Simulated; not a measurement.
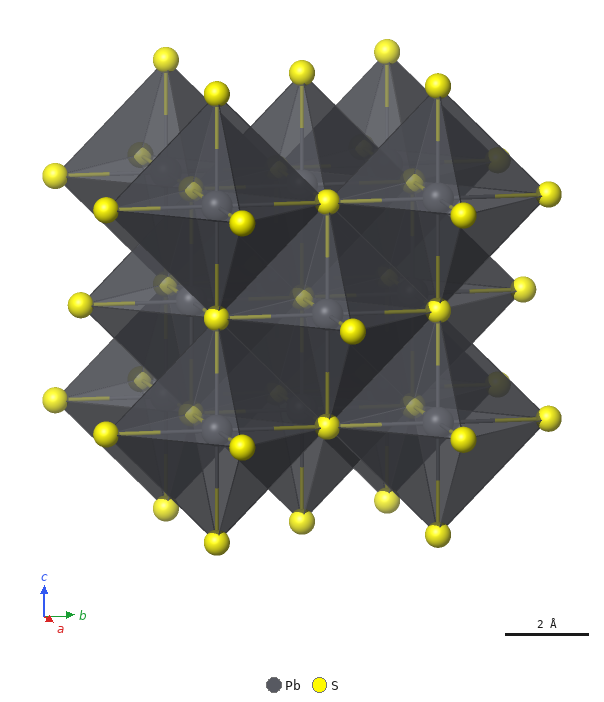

Figure 1. The input geometry (polyhedral view of the cell 4 times as large as that of the calculation, set on its symmetry axes, seen slightly off an axis; polyhedra are completed across the faces of the cell).

**Run report: PbS, single-point calculation**

PbS (Fm-3m, 2 atoms in the cell), computed with DFT, PBE, PAW with the program's default frozen-core files, scalar-relativistic, no spin polarisation.

Its volume is 0.78 times that of the source entry. It belongs to a series of runs on one base structure; here: volume scaled by 0.78, to set the pressure.

**Input file**
```yaml
crystal:
  lattice:
    - [0.0, 2.7654408213, 2.7654408213]
    - [2.7654408213, 0.0, 2.7654408213]
    - [2.7654408213, 2.7654408213, 0.0]
  atoms:
    - { symbol: Pb, position: [0.0, 0.0, 0.0] }
    - { symbol: S, position: [0.5, 0.5, 0.5] }
kpoints:
  mp_grid: { grid: [13, 13, 13] }
scf:
  occupations: { method: fermi_dirac, width: 0.08 }
hamiltonian:
  xc: pbe
  pseudopotentials: { kind: paw }
output:
  forces: true
  stress: true
  eigenvalues: true
```

Machine: 1 thread of Intel Xeon (Sapphire Rapids), 64 GiB of memory available, shared host.

Run as:
```bash
dft run input.yaml --threads 1 --pin off --max-ram 3584MiB --backend cpu --events-out ev --progress --plain --runs-dir out
```

**The program's output**
```
Engine: dft, x86_64-unknown-linux-gnu
Pseudopotentials: kind: paw
Pseudopotential: Pb, paw, valence charge 14, recommended cutoff 420 eV (normal), Pb.paw
Pseudopotential: S, paw, valence charge 6, recommended cutoff 420 eV (normal), S.paw
Functional definition: PBE
  parameter kappa = 0.804
  parameter beta = 0.06672455060314922
  exchange = pbe_x(kappa = kappa, mu = beta*pi^2/3)
  correlation = pbe_c(beta = beta)
Crystal: 2 atoms, lattice volume = 42.298 Å³
Basis set: ecut = 420 eV, 869 PW (Γ), exchange–correlation on 54×54×54 points (8 copies of the dense FFT grid, shifted against one another)
Bands: 14, of which v1, the nominal top of the filled ones, is band 10 counted from 1 (9 counted from 0)
Symmetry: 48 space group operations
Space group: Fm-3m (ITA 225), of the structure as read, at distance tolerance 3.5e-5 Å
k-points: 84 of 2197
Non-local potential: Pb, projectors of the file, l = 0: 2, l = 1: 2, l = 2: 2, l = 3: 2
Non-local potential: S, projectors of the file, l = 0: 2, l = 1: 2, l = 2: 2
PAW form: soft (Blöchl's): semilocal exchange-correlation on the pseudo side does not see the compensation charge
PAW one-centre angular grid: Pb, 590 points (default); XC on 64 Gauss nodes
PAW one-centre angular grid: S, 110 points (default); XC on 64 Gauss nodes
Initial density: superposition of atomic densities (neutral atoms: chi_scale 0, normalization atom), corrected by the library's trained network
Initial wavefunctions: pseudopotential atomic-orbital guess
Functional: x = pbe(κ = 0.804, μ = 0.2195149727645171), c = pbe(β = 0.06672455060314922)
SCF iter   1: F=—  HF=-12808.905489 eV  |F-HF|=—  |Δ(HF+E_count)|=         —  Δρ=9.14e-4  dr2=3.12e-4  ethr=1.77e-3  ⟨swp⟩=6.5  Hψ=7435  notcnv=0
preconditioner: auto → none  [insulator: Δε(μ)=0.464 eV  Ē_g=16.198 eV  σ=0.080 eV  W_gap=0.90  n_scr=14 (ndim 8)  ℏωp=25.5 eV  f_vac=0.000  D(μ)=0.04/eV (n_scr^D=0)  ε∞_Penn≈3.5]
SCF iter   2: F=—  HF=-12808.903873 eV  |F-HF|=—  |Δ(HF+E_count)|=   1.62e-3  Δρ=5.77e-4  dr2=1.09e-4  ethr=1.56e-6  ⟨swp⟩=2.6  Hψ=2759  notcnv=0
SCF iter   3: F=—  HF=-12808.903851 eV  |F-HF|=—  |Δ(HF+E_count)|=   2.19e-5  Δρ=3.07e-4  dr2=2.42e-5  ethr=5.45e-7  ⟨swp⟩=2.2  Hψ=1739  notcnv=0
SCF iter   4: F=—  HF=-12808.903913 eV  |F-HF|=—  |Δ(HF+E_count)|=   6.20e-5  Δρ=1.68e-4  dr2=1.28e-5  ethr=1.21e-7  ⟨swp⟩=2.0  Hψ=2018  notcnv=0
SCF iter   5: F=—  HF=-12808.903909 eV  |F-HF|=—  |Δ(HF+E_count)|=   4.92e-6  Δρ=8.58e-5  dr2=3.39e-6  ethr=6.40e-8  ⟨swp⟩=2.0  Hψ=1880  notcnv=0
SCF iter   6: F=—  HF=-12808.903907 eV  |F-HF|=—  |Δ(HF+E_count)|=   1.57e-6  Δρ=2.92e-5  dr2=3.94e-7  ethr=1.69e-8  ⟨swp⟩=2.0  Hψ=1630  notcnv=0
SCF iter   7: F=-12808.903907 eV  HF=-12808.903907 eV  |F-HF|=2.86e-8  |Δ(HF+E_count)|=   1.86e-7  Δρ=8.17e-6  dr2=2.92e-8  ethr=5.00e-10  ⟨swp⟩=4.3  Hψ=5849  notcnv=0
SCF 1 converged in 7 iterations: F = -12808.903907 eV  dr2 = 2.92e-8
  greatest PAW one-centre occupation: 0.982 electrons in one spin orbital (limit 2), on the Pb atom at site 0 (counted from 0), in its partial waves of l = 2
```

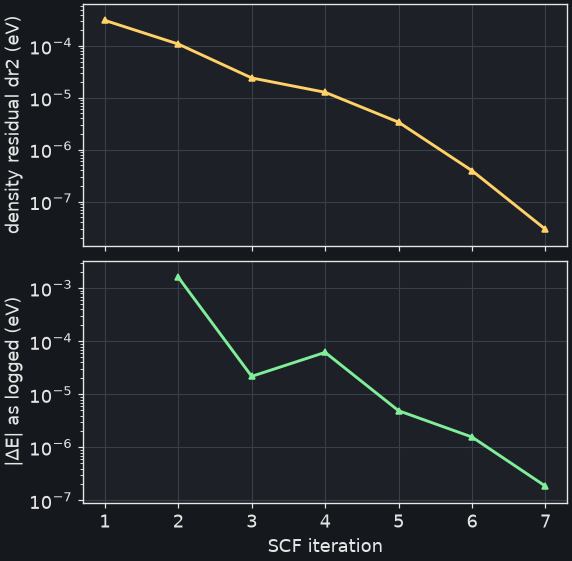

Figure 2. Convergence of the self-consistent field: density residual dr2 and size of the energy change against the SCF iteration. The residual falls at every step.

```
SCF converged after 7 iterations
Free energy (F): -12808.903907 eV
Harris-Foulkes:  -12808.903907 eV  (|F-HF|=2.86e-8)
Internal energy: -12808.902634 eV  (E = F + TS)
E sigma→0 (E₀):  -12808.903270 eV
Entropy (-TS):   -0.001273 eV (-0.637 meV/atom)
Fermi energy:    12.068983 eV
--- Per-component energies (eV) ---
  E_band       = 1.651161
  E_kinetic    = 401.684535
  E_local      = -1064.131760  (includes V_loc(G=0)·N_el)
  E_nonlocal   = 379.330854
  E_hartree    = 423.068649
  E_xc         = -321.601444
  E_vxc        = -224.674540  (∫ρ·V_xc dr)
  E_paw        = -11004.280168  (= ΣΔE_a)
  E_vpaw       = -336.688383  (= ΣTr[D̂ρ^β])
  E_aug_tail   = 0.000050  (compensation charges beyond the density's cutoff)
  E_ewald      = -1622.973349
  E_smearing   = -0.001273  (= −TS)
  E_closure    = -0.000000  (closes the sum)
  Σ components = -12808.903907   (vs F -12808.903907, Δ=0.00e0)
--- Forces (eV/Å), atoms counted from 1 ---
  atom   1  Pb    -0.00000000     0.00000000     0.00000000
  atom   2  S      0.00000000    -0.00000000    -0.00000000
  max |Σ_I F_I| component: 3.62e-31 eV/Å
--- Stress (GPa, compression-positive) ---
       22.209899       0.000000      -0.000000
       -0.000000      22.209899       0.000000
        0.000000       0.000000      22.209899
  P = ⅓ Tr σ = 22.2099 GPa (222.099 kbar)
--- Band table (eV; the first three rows and the last of 84) ---
  k-point 0: bands = ["-5.2181", "-5.2181", "-5.2181", "-5.2104", "-5.2104", "-3.6360", "6.5636", "8.7949", "8.7949", "8.7949", "17.9866", "17.9866", "17.9866", "18.1946"]
  k-point 1: bands = ["-5.2180", "-5.2175", "-5.2175", "-5.2097", "-5.2097", "-3.5669", "6.1112", "8.8207", "8.8207", "9.1867", "16.9239", "17.3217", "17.3217", "18.4792"]
  k-point 2: bands = ["-5.2289", "-5.2289", "-5.2184", "-5.1950", "-5.1950", "-3.3628", "5.1997", "8.8966", "8.8966", "9.9111", "15.6690", "16.3159", "16.3159", "18.4902"]
  k-point 83: bands = ["-5.5322", "-5.2176", "-5.1984", "-5.1737", "-5.0864", "-0.8456", "3.1215", "5.9560", "6.0617", "10.6403", "14.1617", "16.3982", "16.8115", "20.4504"]
```

**Key numbers**

| quantity | value |
| --- | --- |
| outcome | converged |
| space group (tolerance 0.01 Å) | Fm-3m (225) |
| electrons treated | 20 |
| free energy | −12808.9039 eV |
| Fermi energy | 12.069 eV |
| pressure | 22.21 GPa |
| largest force (length of the vector) | under 0.001 eV/Å |
| wall time | 2.1 s |
| peak memory | 0.39 GiB |

**Remarks**

Spin–orbit coupling is left out, which matters for Pb. The cell is under a pressure of 22 GPa at this level, so it is not at its equilibrium volume.
